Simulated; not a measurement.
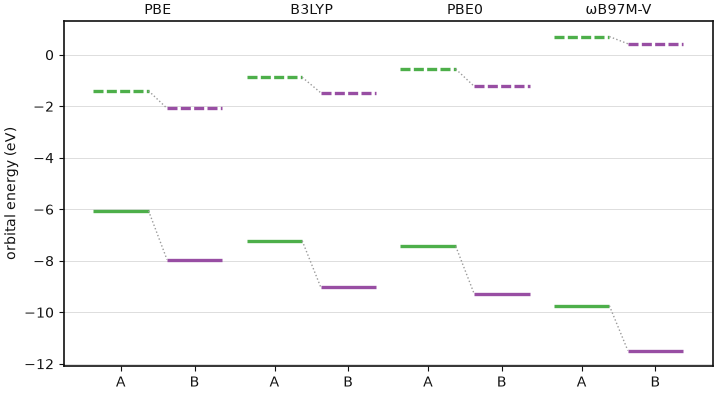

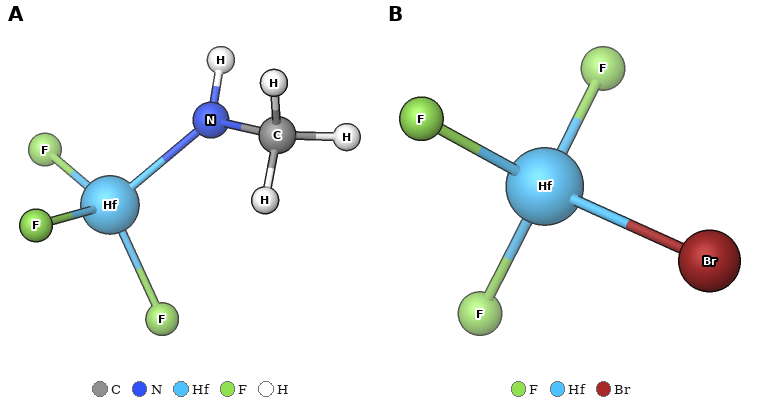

One change: A, CH₄F₃HfN (SMILES C[NH][Hf]([F])([F])[F]), becomes B, HfBrF₃ (SMILES [F][Hf]([F])([F])[Br]). CH₄N (bound through N) on Hf is replaced by Br. HOMO (solid) and LUMO (dashed) computed in def2-TZVPP at PBE0-D4/def2-TZVP geometries, both minima by their frequencies, gas phase. Empty levels above zero depend strongly on the basis.

> What does the change do to HOMO and LUMO?

PBE: the HOMO falls by 1.89 eV, the LUMO falls by 0.68 eV, and the separation goes from 4.66 to 5.88 eV. B3LYP: the HOMO falls by 1.79 eV, the LUMO falls by 0.60 eV, and the separation goes from 6.35 to 7.54 eV. PBE0: the HOMO falls by 1.85 eV, the LUMO falls by 0.67 eV, and the separation goes from 6.89 to 8.06 eV. ωB97M-V: the HOMO falls by 1.74 eV, the LUMO falls by 0.28 eV, and the separation goes from 10.45 to 11.91 eV.

> Do the functionals agree on the effect?

They agree on the direction for both levels; the HOMO shift lies between −1.89 and −1.74 eV and the LUMO shift between −0.68 and −0.28 eV, while the separations themselves differ by up to 6.0 eV between functionals.

Caveats: core potentials past krypton; spin-orbit coupling is left out, and with Hf it can shift these values.
